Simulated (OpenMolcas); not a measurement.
## CHN: excited-state calculation (part 1 of 2)

- system: CHN (hydrogen isocyanide), SMILES [C-]#[NH+]
- method: CASSCF/ANO-RCC-VDZ, DKH2 (OpenMolcas 26.06)

The geometry comes from this level: GFN2-xTB.

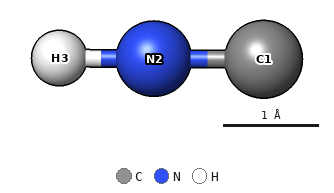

*The input geometry (ball-and-stick view, seen on its broad side; atoms are numbered from 1 in the order of the input).*

Bond lengths as drawn: C–N 1.16 Å and H–N 1.00 Å.

### Results in brief

- outcome: converged
- total energy: −92.960662 hartree
- CASSCF energy: −92.960662 hartree
- basis functions: 20
- hardware: 1 thread of Arm Neoverse V2, 24 GiB of memory available, shared host
- wall time: 3 s
- peak memory: 0.083 GiB

### The input
```
* CHN CASSCF
&GATEWAY
Coord
3
bohr
C     -1.17489942     1.66494320    -0.45517833
N      0.05722091    -0.08021887     0.02224208
H      1.11767852    -1.58472433     0.43293626
Basis=ANO-RCC-VDZ
Group=NoSym
RICD
&SEWARD
&RASSCF
FileOrb=$CurrDir/step1.ScfOrb
Spin=1
Nactel=6 0 0
Inactive=4
Ras2=6
CIRoot=3 3 1
OrbListing=Nothing
OrbAppear=Compact
```

Command:
```bash
export MOLCAS_MEM=1860
pymolcas step2.inp > step2.log
```

### Log
```
--- Start Module: gateway ---

                                              &GATEWAY

                       available to each process: 1.9 GB of memory, 1 thread

++    Symmetry information:
      ---------------------

                    Character Table for C1

                             E
                    a        1  x, y, xy, Rz, z, xz, Ry, yz, Rx, I
--

++    Basis set information:
      ----------------------

      Basis set label: C.ANO-RCC...3S2P.

      Electronic valence basis set:
      ------------------
      Associated Effective Charge   6.000000 au
      Associated Actual Charge      6.000000 au
      Nuclear Model: Point charge

      Shell  nPrim  nBasis  Cartesian Spherical Contaminant
         s      14       3        X
         p       9       2        X

      Basis set label: N.ANO-RCC...3S2P.

      Electronic valence basis set:
      ------------------
      Associated Effective Charge   7.000000 au
      Associated Actual Charge      7.000000 au
      Nuclear Model: Point charge

      Shell  nPrim  nBasis  Cartesian Spherical Contaminant
         s      14       3        X
         p       9       2        X

      Basis set label: H.ANO-RCC...2S.

      Electronic valence basis set:
      ------------------
      Associated Effective Charge   1.000000 au
      Associated Actual Charge      1.000000 au
      Nuclear Model: Point charge

      Shell  nPrim  nBasis  Cartesian Spherical Contaminant
         s       8       2        X
--

++    Molecular structure info:
      -------------------------

                    ************************************************
                    **** Cartesian Coordinates / bohr, angstrom ****
                    ************************************************

     Center  Label                x              y              z                     x              y              z
        1      C1              -1.174899       1.664943      -0.455178             -0.621730       0.881050      -0.240870
        2      N2               0.057221      -0.080219       0.022242              0.030280      -0.042450       0.011770
        3      H3               1.117679      -1.584724       0.432936              0.591450      -0.838600       0.229100

                    ***************************************
                    *    InterNuclear Distances / bohr    *
                    ***************************************

               1 C1            2 N2            3 H3
    1 C1       0.000000
    2 N2       2.188982        0.000000
    3 H3       4.074923        1.885942        0.000000

                    *******************************************
                    *    InterNuclear Distances / angstrom    *
                    *******************************************

               1 C1            2 N2            3 H3
    1 C1       0.000000
    2 N2       1.158359        0.000000
    3 H3       2.156357        0.997997        0.000000

                    **************************************
                    *    Valence Bond Angles / degree    *
                    **************************************
                          Atom centers                 Phi
                      1 C1       2 N2       3 H3       179.95
--

            Nuclear Potential Energy             24.37109626 au

--- Stop Module: gateway /rc=_RC_ALL_IS_WELL_ ---

--- Start Module: seward ---

                                              &SEWARD

                       available to each process: 1.9 GB of memory, 1 thread

               SEWARD will generate:
                  Multipole Moment integrals up to order  2
                  Kinetic Energy integrals
                  Nuclear Attraction integrals (point charge)
                  One-Electron Hamiltonian integrals
                  Velocity integrals
                  Relativistic Douglas-Kroll-Hess integrals:
                    - Parametrization         : EXP
                    - DKH order of Hamiltonian: 2
                    - DKH order of Properties : 0
                         - multipole moment operators
                         - electric potential operators
                         - contact operators
                  Orbital angular momentum around ( -0.4506   0.6390  -0.1745 )
                  Velocity quadrupole around ( -0.4506   0.6390  -0.1745 )
                  Atomic mean-field integrals
                  RI decomposed two-electron repulsion integrals stored Cholesky style
                   - acCD auxiliary basis
                   - CD Threshold:   1.00E-04

                   Integrals are discarded if absolute value <: 1.00E-14
                   Integral cutoff threshold is set to       <: 1.00E-16

            Nuclear Potential Energy             24.37109626 au

      Basis set specifications :
      Symmetry species         a
      Basis functions           20

--- Stop Module: seward /rc=_RC_ALL_IS_WELL_ ---

--- Start Module: rasscf ---

                                              &RASSCF

                       available to each process: 1.9 GB of memory, 1 thread

      Header of the ONEINT file:
      --------------------------

      OrdInt status: non-squared

      Cartesian coordinates in angstrom:
      -----------------------------------------------------
      No.  Label        X            Y            Z
      -----------------------------------------------------
       1   C1        -0.62173000   0.88105000  -0.24087000
       2   N2         0.03028000  -0.04245000   0.01177000
       3   H3         0.59145000  -0.83860000   0.22910000
      -----------------------------------------------------
      Nuclear repulsion energy =   24.37109626

++    Wave function specifications:
      -----------------------------

      Number of closed shell electrons           8
      Number of electrons in active shells       6
      Max number of holes in RAS1 space          0
      Max nr of electrons in RAS3 space          0
      Number of inactive orbitals                4
      Number of active orbitals                  6
      Number of secondary orbitals              10
      Spin quantum number                      0.0
      State symmetry                             1
--

++    Orbital specifications:
      -----------------------

      Symmetry species                           1
                                                 a
      Frozen orbitals                            0
      Inactive orbitals                          4
      Active orbitals                            6
      RAS1 orbitals                              0
      RAS2 orbitals                              6
      RAS3 orbitals                              0
      Secondary orbitals                        10
      Deleted orbitals                           0
      Number of basis functions                 20
--

++    CI expansion specifications:
      ----------------------------

      Number of CSFs                           175
      Number of spin combinations              210
      Number of determinants                   400
      Number of root(s) required                 3
      Root chosen for geometry opt.              3
      CI roots used                              1     2     3
      weights                                0.333 0.333 0.333
      highest root included in the CI            3
      max. size of the explicit Hamiltonian    175
--

++    Optimization specifications:
      ----------------------------

      RASSCF algorithm: LK RI/DF
      Maximum number of macro iterations       200
      Maximum number of SX iterations          100
      Threshold for RASSCF energy            1.000E-08
      Threshold for max MO rotation          1.000E-01
      Threshold for max BLB element          1.000E-04
      Level shift parameter                  5.000E-01
      Make Quasi-Newton update
--

      The MO-coefficients are taken from the file:
      step1.ScfOrb
      Title: SCF orbitals

      Total molecular charge    0.00

      ************************************************************************************************************************
      *                                            Wave function control section                                             *
      ************************************************************************************************************************

                                         RASSCF iterations: Energy and convergence statistics
                                         ----------------------------------------------------
```
